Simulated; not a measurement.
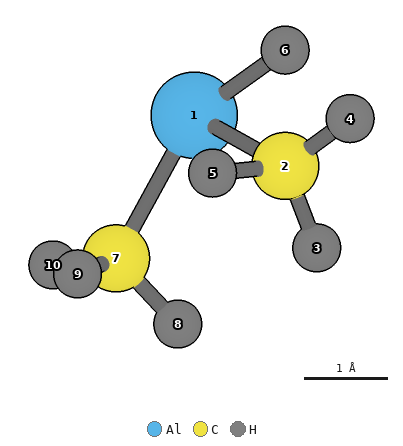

**Figure 1.** The input geometry (ball-and-stick view, seen at a tilt; atoms are numbered from 1 in the order of the input). Sticks mark near contacts. Bond lengths as drawn: Al–C 1.99 to 2.35 Å, Al–H 1.59 Å and C–H 1.10 to 1.11 Å.

# C$_{2}$H$_{7}$Al: molecular dynamics (part 1 of 3)

C$_{2}$H$_{7}$Al, computed with RKS BLYP-D4/def2-SVPD.

It belongs to a series of runs on one base structure; here: dynamics from the highest image of the converged band. Figures and captions count atoms from 1; the log counts them from 0 in places.

## What the program printed
```
Engine: dft, aarch64-unknown-linux-gnu
Functional definition: BLYP
  parameter beta = 0.0042
  parameter a = 0.04918
  parameter b = 0.132
  parameter c = 0.2533
  parameter d = 0.349
  exchange = b88_x(beta = beta)
  correlation = lyp_c(a = a, b = b, c = c, d = d)
1015 factors; their error is unknown
mean field evaluation 1: about -8755.9622 eV, gradient 8.7e1 eV
mean field evaluation 2: about -8642.2302 eV, gradient 1.5e2 eV
mean field evaluation 4: about -8769.2542 eV, gradient 4.5e1 eV
mean field evaluation 8: about -8777.2558 eV, gradient 2.2e-1 eV
mean field evaluation 16: about -8777.1980 eV, gradient 4.3e-4 eV
mean field -8777.19795544 eV, -322.5560754638 hartree, gradient 8.1e-5 eV, S^2 0.000000; 0 other end points of the search recorded, 0 dependent functions left out
the calculation of the forces begins
reference -8777.19833237 eV, -322.5560893161 hartree; 16, 16 occupied and 104, 104 virtual orbitals, 1015 factors
md step     0: t =     0.00 fs  T =   300.0 K  F+E_penalty+E_count = -8777.53099122 eV  E_kin = 0.310224 eV  conserved = -8777.22076722 eV  (31 SCF iters)
these checks for a lower state are left out or cut short: starts, cluster_reference, orbital_swaps, neighbouring_geometries, increment
1015 factors; their error is unknown
mean field -8777.18685203 eV, -322.5556674210 hartree, gradient 1.1e-5 eV, S^2 0.000000; 0 other end points of the search recorded, 0 dependent functions left out
the calculation of the forces begins
reference -8777.18722885 eV, -322.5556812690 hartree; 16, 16 occupied and 104, 104 virtual orbitals, 1015 factors
md step     1: t =     0.50 fs  T =   289.6 K  F+E_penalty+E_count = -8777.51987067 eV  E_kin = 0.299421 eV  conserved = -8777.22044997 eV  (33 SCF iters, 3 dispersion substeps)
[... from here on the SCF iterations and repeated set-up lines of each step are left out, up to the last step ...]
md step     2: t =     1.00 fs  T =   261.6 K  F+E_penalty+E_count = -8777.49039606 eV  E_kin = 0.270520 eV  conserved = -8777.21987564 eV  (33 SCF iters, 3 dispersion substeps)
md step     3: t =     1.50 fs  T =   224.4 K  F+E_penalty+E_count = -8777.45122051 eV  E_kin = 0.232002 eV  conserved = -8777.21921804 eV  (33 SCF iters, 3 dispersion substeps)
md step     4: t =     2.00 fs  T =   187.4 K  F+E_penalty+E_count = -8777.41245544 eV  E_kin = 0.193807 eV  conserved = -8777.21864888 eV  (33 SCF iters, 3 dispersion substeps)
md step     5: t =     2.50 fs  T =   159.2 K  F+E_penalty+E_count = -8777.38293027 eV  E_kin = 0.164625 eV  conserved = -8777.21830556 eV  (33 SCF iters, 3 dispersion substeps)
md step     6: t =     3.00 fs  T =   144.8 K  F+E_penalty+E_count = -8777.36801775 eV  E_kin = 0.149767 eV  conserved = -8777.21825055 eV  (33 SCF iters, 3 dispersion substeps)
md step     7: t =     3.50 fs  T =   145.2 K  F+E_penalty+E_count = -8777.36862536 eV  E_kin = 0.150170 eV  conserved = -8777.21845522 eV  (33 SCF iters, 3 dispersion substeps)
md step     8: t =     4.00 fs  T =   157.4 K  F+E_penalty+E_count = -8777.38159613 eV  E_kin = 0.162771 eV  conserved = -8777.21882545 eV  (34 SCF iters, 3 dispersion substeps)
md step     9: t =     4.50 fs  T =   175.9 K  F+E_penalty+E_count = -8777.40113111 eV  E_kin = 0.181876 eV  conserved = -8777.21925472 eV  (34 SCF iters, 3 dispersion substeps)
md step    10: t =     5.00 fs  T =   194.2 K  F+E_penalty+E_count = -8777.42046346 eV  E_kin = 0.200803 eV  conserved = -8777.21966062 eV  (34 SCF iters, 3 dispersion substeps)
md step    11: t =     5.50 fs  T =   206.2 K  F+E_penalty+E_count = -8777.43323144 eV  E_kin = 0.213248 eV  conserved = -8777.21998310 eV  (32 SCF iters, 3 dispersion substeps)
md step    12: t =     6.00 fs  T =   207.3 K  F+E_penalty+E_count = -8777.43453972 eV  E_kin = 0.214382 eV  conserved = -8777.22015723 eV  (33 SCF iters, 3 dispersion substeps)
md step    13: t =     6.50 fs  T =   195.3 K  F+E_penalty+E_count = -8777.42205333 eV  E_kin = 0.201955 eV  conserved = -8777.22009859 eV  (33 SCF iters, 3 dispersion substeps)
md step    14: t =     7.00 fs  T =   171.7 K  F+E_penalty+E_count = -8777.39727947 eV  E_kin = 0.177544 eV  conserved = -8777.21973518 eV  (33 SCF iters, 3 dispersion substeps)
md step    15: t =     7.50 fs  T =   142.5 K  F+E_penalty+E_count = -8777.36649275 eV  E_kin = 0.147396 eV  conserved = -8777.21909637 eV  (33 SCF iters, 3 dispersion substeps)
md step    16: t =     8.00 fs  T =   117.6 K  F+E_penalty+E_count = -8777.34002289 eV  E_kin = 0.121630 eV  conserved = -8777.21839286 eV  (33 SCF iters, 3 dispersion substeps)
md step    17: t =     8.50 fs  T =   107.2 K  F+E_penalty+E_count = -8777.32887385 eV  E_kin = 0.110904 eV  conserved = -8777.21796972 eV  (33 SCF iters, 3 dispersion substeps)
md step    18: t =     9.00 fs  T =   117.4 K  F+E_penalty+E_count = -8777.33952225 eV  E_kin = 0.121429 eV  conserved = -8777.21809299 eV  (33 SCF iters, 3 dispersion substeps)
md step    19: t =     9.50 fs  T =   146.3 K  F+E_penalty+E_count = -8777.37002900 eV  E_kin = 0.151296 eV  conserved = -8777.21873328 eV  (33 SCF iters, 3 dispersion substeps)
md step    20: t =    10.00 fs  T =   184.6 K  F+E_penalty+E_count = -8777.41051031 eV  E_kin = 0.190935 eV  conserved = -8777.21957494 eV  (33 SCF iters, 3 dispersion substeps)
md step    21: t =    10.50 fs  T =   220.1 K  F+E_penalty+E_count = -8777.44783368 eV  E_kin = 0.227593 eV  conserved = -8777.22024071 eV  (33 SCF iters, 3 dispersion substeps)
md step    22: t =    11.00 fs  T =   242.6 K  F+E_penalty+E_count = -8777.47134945 eV  E_kin = 0.250847 eV  conserved = -8777.22050240 eV  (33 SCF iters, 3 dispersion substeps)
md step    23: t =    11.50 fs  T =   247.8 K  F+E_penalty+E_count = -8777.47653666 eV  E_kin = 0.256207 eV  conserved = -8777.22032990 eV  (33 SCF iters, 3 dispersion substeps)
md step    24: t =    12.00 fs  T =   237.7 K  F+E_penalty+E_count = -8777.46566437 eV  E_kin = 0.245836 eV  conserved = -8777.21982822 eV  (33 SCF iters, 3 dispersion substeps)
md step    25: t =    12.50 fs  T =   219.6 K  F+E_penalty+E_count = -8777.44626316 eV  E_kin = 0.227096 eV  conserved = -8777.21916702 eV  (33 SCF iters, 3 dispersion substeps)
md step    26: t =    13.00 fs  T =   203.0 K  F+E_penalty+E_count = -8777.42847507 eV  E_kin = 0.209940 eV  conserved = -8777.21853510 eV  (34 SCF iters, 3 dispersion substeps)
md step    27: t =    13.50 fs  T =   197.2 K  F+E_penalty+E_count = -8777.42206550 eV  E_kin = 0.203968 eV  conserved = -8777.21809772 eV  (34 SCF iters, 3 dispersion substeps)
md step    28: t =    14.00 fs  T =   208.8 K  F+E_penalty+E_count = -8777.43382277 eV  E_kin = 0.215877 eV  conserved = -8777.21794561 eV  (33 SCF iters, 3 dispersion substeps)
md step    29: t =    14.50 fs  T =   239.9 K  F+E_penalty+E_count = -8777.46612752 eV  E_kin = 0.248064 eV  conserved = -8777.21806307 eV  (33 SCF iters, 3 dispersion substeps)
md step    30: t =    15.00 fs  T =   288.9 K  F+E_penalty+E_count = -8777.51714475 eV  E_kin = 0.298795 eV  conserved = -8777.21834997 eV  (34 SCF iters, 3 dispersion substeps)
md step    31: t =    15.50 fs  T =   351.7 K  F+E_penalty+E_count = -8777.58234074 eV  E_kin = 0.363657 eV  conserved = -8777.21868334 eV  (34 SCF iters, 3 dispersion substeps)
md step    32: t =    16.00 fs  T =   423.1 K  F+E_penalty+E_count = -8777.65647373 eV  E_kin = 0.437506 eV  conserved = -8777.21896822 eV  (34 SCF iters, 3 dispersion substeps)
md step    33: t =    16.50 fs  T =   499.1 K  F+E_penalty+E_count = -8777.73530808 eV  E_kin = 0.516158 eV  conserved = -8777.21915001 eV  (34 SCF iters, 3 dispersion substeps)
md step    34: t =    17.00 fs  T =   577.8 K  F+E_penalty+E_count = -8777.81667857 eV  E_kin = 0.597482 eV  conserved = -8777.21919674 eV  (34 SCF iters, 3 dispersion substeps)
md step    35: t =    17.50 fs  T =   659.3 K  F+E_penalty+E_count = -8777.90080913 eV  E_kin = 0.681725 eV  conserved = -8777.21908407 eV  (34 SCF iters, 3 dispersion substeps)
md step    36: t =    18.00 fs  T =   746.2 K  F+E_penalty+E_count = -8777.99044002 eV  E_kin = 0.771613 eV  conserved = -8777.21882683 eV  (34 SCF iters, 3 dispersion substeps)
md step    37: t =    18.50 fs  T =   843.5 K  F+E_penalty+E_count = -8778.09085057 eV  E_kin = 0.872242 eV  conserved = -8777.21860841 eV  (33 SCF iters, 3 dispersion substeps)
md step    38: t =    19.00 fs  T =   955.9 K  F+E_penalty+E_count = -8778.20740734 eV  E_kin = 0.988454 eV  conserved = -8777.21895299 eV  (33 SCF iters, 3 dispersion substeps)
md step    39: t =    19.50 fs  T =  1080.4 K  F+E_penalty+E_count = -8778.33798777 eV  E_kin = 1.117246 eV  conserved = -8777.22074155 eV  (33 SCF iters, 3 dispersion substeps)
md step    40: t =    20.00 fs  T =  1195.2 K  F+E_penalty+E_count = -8778.46074004 eV  E_kin = 1.235927 eV  conserved = -8777.22481325 eV  (31 SCF iters, 3 dispersion substeps)
md step    41: t =    20.50 fs  T =  1250.5 K  F+E_penalty+E_count = -8778.52393943 eV  E_kin = 1.293094 eV  conserved = -8777.23084568 eV  (31 SCF iters, 3 dispersion substeps)
md step    42: t =    21.00 fs  T =  1179.3 K  F+E_penalty+E_count = -8778.45495828 eV  E_kin = 1.219456 eV  conserved = -8777.23550266 eV  (30 SCF iters, 3 dispersion substeps)
md step    43: t =    21.50 fs  T =   949.4 K  F+E_penalty+E_count = -8778.21369054 eV  E_kin = 0.981798 eV  conserved = -8777.23189217 eV  (32 SCF iters, 3 dispersion substeps)
md step    44: t =    22.00 fs  T =   647.9 K  F+E_penalty+E_count = -8777.88713977 eV  E_kin = 0.669961 eV  conserved = -8777.21717901 eV  (32 SCF iters, 3 dispersion substeps)
md step    45: t =    22.50 fs  T =   484.4 K  F+E_penalty+E_count = -8777.70649049 eV  E_kin = 0.500953 eV  conserved = -8777.20553780 eV  (32 SCF iters, 3 dispersion substeps)
md step    46: t =    23.00 fs  T =   605.3 K  F+E_penalty+E_count = -8777.83883666 eV  E_kin = 0.625878 eV  conserved = -8777.21295870 eV  (31 SCF iters, 3 dispersion substeps)
md step    47: t =    23.50 fs  T =   920.1 K  F+E_penalty+E_count = -8778.17975284 eV  E_kin = 0.951478 eV  conserved = -8777.22827531 eV  (31 SCF iters, 3 dispersion substeps)
md step    48: t =    24.00 fs  T =  1219.6 K  F+E_penalty+E_count = -8778.49567483 eV  E_kin = 1.261158 eV  conserved = -8777.23451681 eV  (30 SCF iters, 3 dispersion substeps)
md step    49: t =    24.50 fs  T =  1383.5 K  F+E_penalty+E_count = -8778.66246056 eV  E_kin = 1.430696 eV  conserved = -8777.23176440 eV  (31 SCF iters, 3 dispersion substeps)
md step    50: t =    25.00 fs  T =  1414.3 K  F+E_penalty+E_count = -8778.68924174 eV  E_kin = 1.462526 eV  conserved = -8777.22671543 eV  (29 SCF iters, 3 dispersion substeps)
md step    51: t =    25.50 fs  T =  1362.3 K  F+E_penalty+E_count = -8778.63173894 eV  E_kin = 1.408773 eV  conserved = -8777.22296643 eV  (32 SCF iters, 3 dispersion substeps)
md step    52: t =    26.00 fs  T =  1271.8 K  F+E_penalty+E_count = -8778.53610674 eV  E_kin = 1.315153 eV  conserved = -8777.22095380 eV  (32 SCF iters, 3 dispersion substeps)
md step    53: t =    26.50 fs  T =  1167.8 K  F+E_penalty+E_count = -8778.42764935 eV  E_kin = 1.207599 eV  conserved = -8777.22005020 eV  (31 SCF iters, 3 dispersion substeps)
md step    54: t =    27.00 fs  T =  1061.9 K  F+E_penalty+E_count = -8778.31776572 eV  E_kin = 1.098106 eV  conserved = -8777.21966009 eV  (33 SCF iters, 3 dispersion substeps)
md step    55: t =    27.50 fs  T =   960.1 K  F+E_penalty+E_count = -8778.21231476 eV  E_kin = 0.992840 eV  conserved = -8777.21947510 eV  (33 SCF iters, 3 dispersion substeps)
md step    56: t =    28.00 fs  T =   864.7 K  F+E_penalty+E_count = -8778.11350122 eV  E_kin = 0.894180 eV  conserved = -8777.21932087 eV  (33 SCF iters, 3 dispersion substeps)
md step    57: t =    28.50 fs  T =   774.8 K  F+E_penalty+E_count = -8778.02021718 eV  E_kin = 0.801239 eV  conserved = -8777.21897844 eV  (32 SCF iters, 3 dispersion substeps)
md step    58: t =    29.00 fs  T =   694.9 K  F+E_penalty+E_count = -8777.93714188 eV  E_kin = 0.718622 eV  conserved = -8777.21851947 eV  (33 SCF iters, 3 dispersion substeps)
md step    59: t =    29.50 fs  T =   633.2 K  F+E_penalty+E_count = -8777.87282781 eV  E_kin = 0.654797 eV  conserved = -8777.21803076 eV  (33 SCF iters, 3 dispersion substeps)
md step    60: t =    30.00 fs  T =   597.7 K  F+E_penalty+E_count = -8777.83568375 eV  E_kin = 0.618034 eV  conserved = -8777.21764928 eV  (32 SCF iters, 3 dispersion substeps)
md step    61: t =    30.50 fs  T =   594.1 K  F+E_penalty+E_count = -8777.83193362 eV  E_kin = 0.614391 eV  conserved = -8777.21754282 eV  (32 SCF iters, 3 dispersion substeps)
md step    62: t =    31.00 fs  T =   624.3 K  F+E_penalty+E_count = -8777.86336210 eV  E_kin = 0.645571 eV  conserved = -8777.21779082 eV  (31 SCF iters, 3 dispersion substeps)
md step    63: t =    31.50 fs  T =   684.7 K  F+E_penalty+E_count = -8777.92629067 eV  E_kin = 0.707990 eV  conserved = -8777.21830059 eV  (33 SCF iters, 3 dispersion substeps)
md step    64: t =    32.00 fs  T =   768.1 K  F+E_penalty+E_count = -8778.01307222 eV  E_kin = 0.794235 eV  conserved = -8777.21883703 eV  (32 SCF iters, 3 dispersion substeps)
md step    65: t =    32.50 fs  T =   867.0 K  F+E_penalty+E_count = -8778.11565340 eV  E_kin = 0.896512 eV  conserved = -8777.21914168 eV  (32 SCF iters, 3 dispersion substeps)
md step    66: t =    33.00 fs  T =   976.9 K  F+E_penalty+E_count = -8778.22924934 eV  E_kin = 1.010179 eV  conserved = -8777.21907081 eV  (32 SCF iters, 3 dispersion substeps)
md step    67: t =    33.50 fs  T =  1097.6 K  F+E_penalty+E_count = -8778.35368568 eV  E_kin = 1.134981 eV  conserved = -8777.21870492 eV  (32 SCF iters, 3 dispersion substeps)
md step    68: t =    34.00 fs  T =  1232.5 K  F+E_penalty+E_count = -8778.49278875 eV  E_kin = 1.274525 eV  conserved = -8777.21826379 eV  (31 SCF iters, 3 dispersion substeps)
md step    69: t =    34.50 fs  T =  1391.0 K  F+E_penalty+E_count = -8778.65678441 eV  E_kin = 1.438361 eV  conserved = -8777.21842359 eV  (32 SCF iters, 3 dispersion substeps)
md step    70: t =    35.00 fs  T =  1572.9 K  F+E_penalty+E_count = -8778.84674899 eV  E_kin = 1.626473 eV  conserved = -8777.22027610 eV  (28 SCF iters, 3 dispersion substeps)
md step    71: t =    35.50 fs  T =  1752.3 K  F+E_penalty+E_count = -8779.03670108 eV  E_kin = 1.812005 eV  conserved = -8777.22469653 eV  (29 SCF iters, 3 dispersion substeps)
md step    72: t =    36.00 fs  T =  1871.4 K  F+E_penalty+E_count = -8779.16707537 eV  E_kin = 1.935137 eV  conserved = -8777.23193834 eV  (28 SCF iters, 3 dispersion substeps)
md step    73: t =    36.50 fs  T =  1843.3 K  F+E_penalty+E_count = -8779.14578711 eV  E_kin = 1.906127 eV  conserved = -8777.23965999 eV  (30 SCF iters, 3 dispersion substeps)
md step    74: t =    37.00 fs  T =  1596.7 K  F+E_penalty+E_count = -8778.89103397 eV  E_kin = 1.651092 eV  conserved = -8777.23994151 eV  (29 SCF iters, 3 dispersion substeps)
md step    75: t =    37.50 fs  T =  1184.9 K  F+E_penalty+E_count = -8778.44861870 eV  E_kin = 1.225241 eV  conserved = -8777.22337738 eV  (29 SCF iters, 3 dispersion substeps)
md step    76: t =    38.00 fs  T =   866.4 K  F+E_penalty+E_count = -8778.09724055 eV  E_kin = 0.895932 eV  conserved = -8777.20130872 eV  (30 SCF iters, 3 dispersion substeps)
md step    77: t =    38.50 fs  T =   918.3 K  F+E_penalty+E_count = -8778.15451475 eV  E_kin = 0.949620 eV  conserved = -8777.20489434 eV  (29 SCF iters, 3 dispersion substeps)
md step    78: t =    39.00 fs  T =  1298.1 K  F+E_penalty+E_count = -8778.57079849 eV  E_kin = 1.342385 eV  conserved = -8777.22841387 eV  (29 SCF iters, 3 dispersion substeps)
md step    79: t =    39.50 fs  T =  1701.1 K  F+E_penalty+E_count = -8779.00022476 eV  E_kin = 1.759066 eV  conserved = -8777.24115849 eV  (29 SCF iters, 3 dispersion substeps)
md step    80: t =    40.00 fs  T =  1909.1 K  F+E_penalty+E_count = -8779.21271566 eV  E_kin = 1.974195 eV  conserved = -8777.23852086 eV  (30 SCF iters, 3 dispersion substeps)
md step    81: t =    40.50 fs  T =  1904.8 K  F+E_penalty+E_count = -8779.20047667 eV  E_kin = 1.969732 eV  conserved = -8777.23074487 eV  (29 SCF iters, 3 dispersion substeps)
md step    82: t =    41.00 fs  T =  1767.5 K  F+E_penalty+E_count = -8779.05197578 eV  E_kin = 1.827753 eV  conserved = -8777.22422282 eV  (29 SCF iters, 3 dispersion substeps)
md step    83: t =    41.50 fs  T =  1579.5 K  F+E_penalty+E_count = -8778.85366736 eV  E_kin = 1.633292 eV  conserved = -8777.22037579 eV  (29 SCF iters, 3 dispersion substeps)
md step    84: t =    42.00 fs  T =  1395.8 K  F+E_penalty+E_count = -8778.66214237 eV  E_kin = 1.443370 eV  conserved = -8777.21877276 eV  (32 SCF iters, 3 dispersion substeps)
md step    85: t =    42.50 fs  T =  1240.9 K  F+E_penalty+E_count = -8778.50167640 eV  E_kin = 1.283148 eV  conserved = -8777.21852855 eV  (32 SCF iters, 3 dispersion substeps)
md step    86: t =    43.00 fs  T =  1110.3 K  F+E_penalty+E_count = -8778.36666781 eV  E_kin = 1.148158 eV  conserved = -8777.21850938 eV  (32 SCF iters, 3 dispersion substeps)
md step    87: t =    43.50 fs  T =   999.3 K  F+E_penalty+E_count = -8778.25172416 eV  E_kin = 1.033367 eV  conserved = -8777.21835694 eV  (31 SCF iters, 3 dispersion substeps)
md step    88: t =    44.00 fs  T =   913.3 K  F+E_penalty+E_count = -8778.16249884 eV  E_kin = 0.944404 eV  conserved = -8777.21809494 eV  (32 SCF iters, 3 dispersion substeps)
md step    89: t =    44.50 fs  T =   858.0 K  F+E_penalty+E_count = -8778.10499939 eV  E_kin = 0.887285 eV  conserved = -8777.21771476 eV  (31 SCF iters, 3 dispersion substeps)
md step    90: t =    45.00 fs  T =   839.5 K  F+E_penalty+E_count = -8778.08543880 eV  E_kin = 0.868102 eV  conserved = -8777.21733721 eV  (33 SCF iters, 3 dispersion substeps)
md step    91: t =    45.50 fs  T =   863.1 K  F+E_penalty+E_count = -8778.10959450 eV  E_kin = 0.892495 eV  conserved = -8777.21709990 eV  (33 SCF iters, 3 dispersion substeps)
md step    92: t =    46.00 fs  T =   932.0 K  F+E_penalty+E_count = -8778.18087382 eV  E_kin = 0.963784 eV  conserved = -8777.21709013 eV  (33 SCF iters, 3 dispersion substeps)
md step    93: t =    46.50 fs  T =  1045.4 K  F+E_penalty+E_count = -8778.29837628 eV  E_kin = 1.081006 eV  conserved = -8777.21737066 eV  (32 SCF iters, 3 dispersion substeps)
```

The BLYP-D4/def2-SVPD dynamics run behind this (10 atoms in its input) took 3.1 min (wall time) on 4 threads of Arm Neoverse V2, with a peak memory of 0.14 GiB. Command: `dft run input.yaml --threads 4 --pin off --max-ram 5120MiB --backend cpu --events-out ev --progress --plain --runs-dir out`. The host was shared, so the time is rough. The program was a development build.
